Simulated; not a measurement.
Single-point calculation, with input and output: BSiH3Cl2

The run: single-point calculation of BSiH3Cl2 (BCl2(SiH3)), multiplicity 3. Method and program: UKS RPBE/cc-pVTZ-DK.

The geometry comes from this level: PBE-D4/def2-SVP.

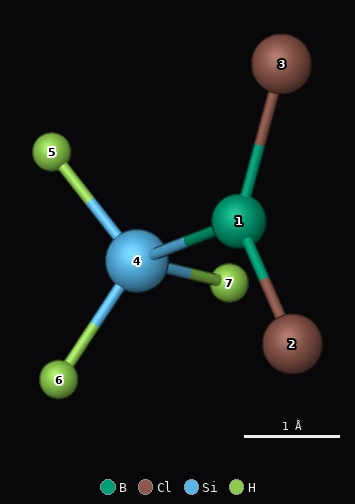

Fig. 1: The structure (ball-and-stick view, seen at a tilt; atoms are numbered from 1 in the order of the input).

Input file:
```yaml
crystal:
  periodic: [false, false, false]
  atoms:
    - {symbol: B, position_ang: [0.560007, 0.976766, 0.019698]}
    - {symbol: Cl, position_ang: [2.319359, 1.002026, 0.019497]}
    - {symbol: Cl, position_ang: [-0.299506, 2.510287, -0.051601]}
    - {symbol: Si, position_ang: [-0.450593, -0.781493, 0.026439]}
    - {symbol: H, position_ang: [-1.810444, -0.636291, 0.654634]}
    - {symbol: H, position_ang: [0.321536, -1.859167, 0.738867]}
    - {symbol: H, position_ang: [-0.640359, -1.212118, -1.407534]}
basis:
  gaussian: {orbitals: cc-pVTZ-DK}
magnetization: {spin_polarized: true, initial_magnetization: 2}
hamiltonian: {xc: {name: RPBE}}
smearing: {width: 0.1}
output: {forces: true}
```

Machine: 4 threads of Arm Neoverse V1, 23 GiB of memory available, shared host.

Command:
```bash
dft run in.yaml --threads 4 --pin off --events-out ev --progress --plain --max-ram 3916MiB
```

Output:
```
Error: YAML parse error: error: line 15 column 1: unknown field `smearing`, expected one of crystal, accuracy, basis, kpoints, hamiltonian, magnetization, projection, total_charge, correlation, batch, efield, external_charges, scf, relax, neb, saddle, md, ramp, phonons, dielectric, real_time, elastic, magnetic_configurations, gw, evaluate, workflow, output, checkpoint, execution
  --> <input>:15:1
   |
13 | magnetization: {spin_polarized: true, initial_magnetization: 2}
14 | hamiltonian: {xc: {name: RPBE}}
15 | smearing: {width: 0.1}
   | ^ unknown field `smearing`, expected one of crystal, accuracy, basis, kpoints, hamiltonian, magnetization, projection, total_charge, correlation, batch, efield, external_charges, scf, relax, neb, saddle, md, ramp, phonons, dielectric, real_time, elastic, magnetic_configurations, gw, evaluate, workflow, output, checkpoint, execution
16 | output: {forces: true}
   |
```

Outcome:

- outcome: refused by the program

What went wrong:

This input holds a deliberate fault: key. The program refused the input: “YAML parse error: error: line 15 column 1: unknown field `smearing`, expected one of crystal, accuracy, basis, kpoints, hamiltonian, magnetization, projection, total_charge, correlation, batch, efield, external_charges, scf, relax, neb, saddle, md, ramp, phonons, dielectric, real_time, elastic, …”

Timing: the run behind this (7 atoms in its input) lasted 0.05 s of wall time on 4 threads of Arm Neoverse V1. The machine was shared with other jobs. The program was a development build.
